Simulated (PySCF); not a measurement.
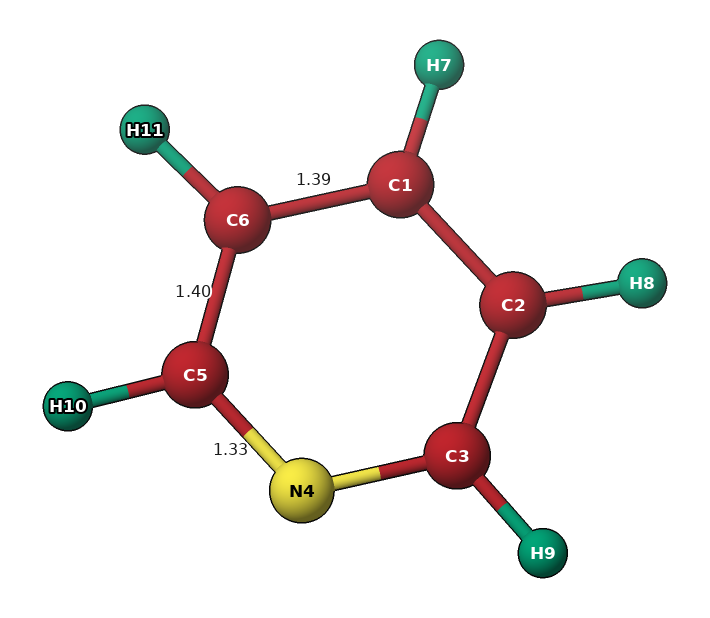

Bond lengths are marked in Å; every bond is drawn as one stick. Computed geometry: PBE0-D3(BJ)/def2-SVP optimisation. No frequency run is at hand to confirm it as a minimum.

### Which of the marked bonds are single, double, triple or aromatic?

C1–C6 aromatic; N4–C5 aromatic; C5–C6 aromatic.

### Give the structure as SMILES.

c1ccncc1

Run time: the PBE0-D3(BJ)/def2-SVP geometry optimisation behind this (11 atoms in its input) took 65 s of wall time on one thread of Arm Neoverse N1, with a peak memory of 0.45 GiB. The host was shared with other jobs, which can slow a run.
